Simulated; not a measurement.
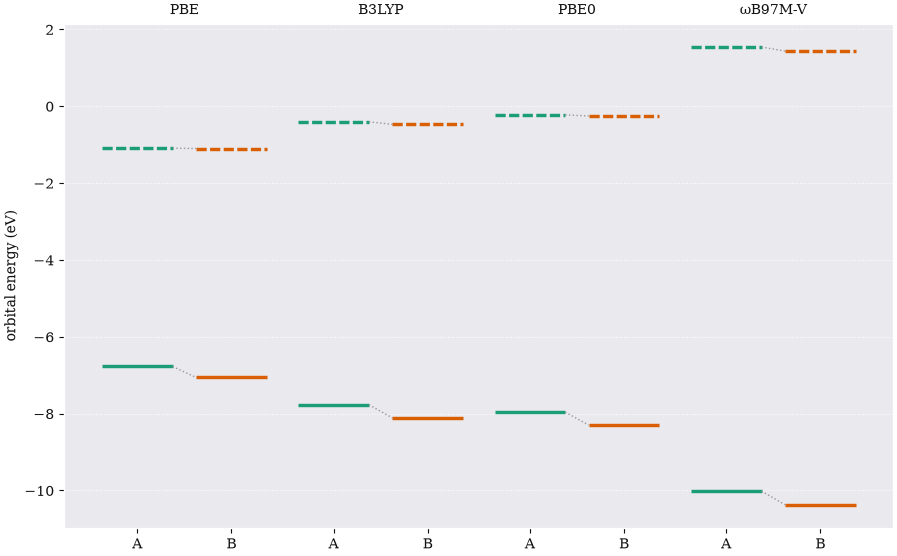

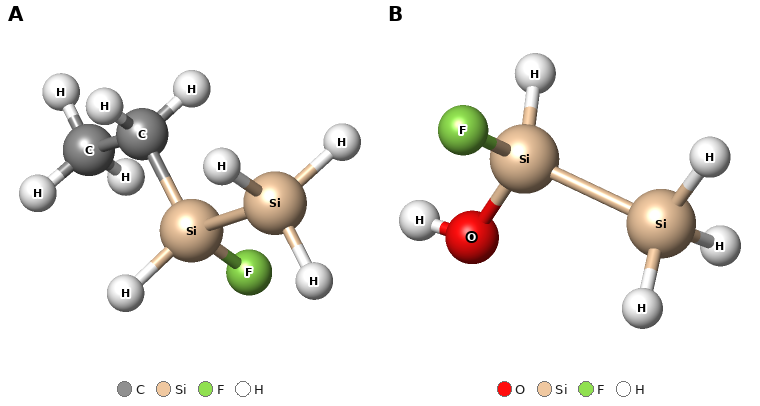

One change: A, C₂H₉FSi₂ (SMILES CC[Si@@H](F)[SiH3]), becomes B, Si₂H₅OF (SMILES O[Si@@H](F)[SiH3]). C₂H₅ on Si is replaced by OH. HOMO (solid) and LUMO (dashed) computed in def2-TZVPP at PBE0-D4/def2-TZVP geometries, both minima by their frequencies, gas phase. Empty levels above zero depend strongly on the basis.

What does the change do to HOMO and LUMO?

PBE: the HOMO falls by 0.29 eV, the LUMO hardly moves, and the separation goes from 5.68 to 5.96 eV. B3LYP: the HOMO falls by 0.34 eV, the LUMO falls by 0.07 eV, and the separation goes from 7.36 to 7.64 eV. PBE0: the HOMO falls by 0.34 eV, the LUMO falls by 0.03 eV, and the separation goes from 7.73 to 8.05 eV. ωB97M-V: the HOMO falls by 0.36 eV, the LUMO falls by 0.11 eV, and the separation goes from 11.56 to 11.81 eV.

Do the functionals agree on the effect?

They agree on the direction for both levels; the HOMO shift lies between −0.36 and −0.29 eV and the LUMO shift between −0.11 and −0.01 eV, while the separations themselves differ by up to 5.9 eV between functionals.

Caveats: one conformer of each flexible molecule.
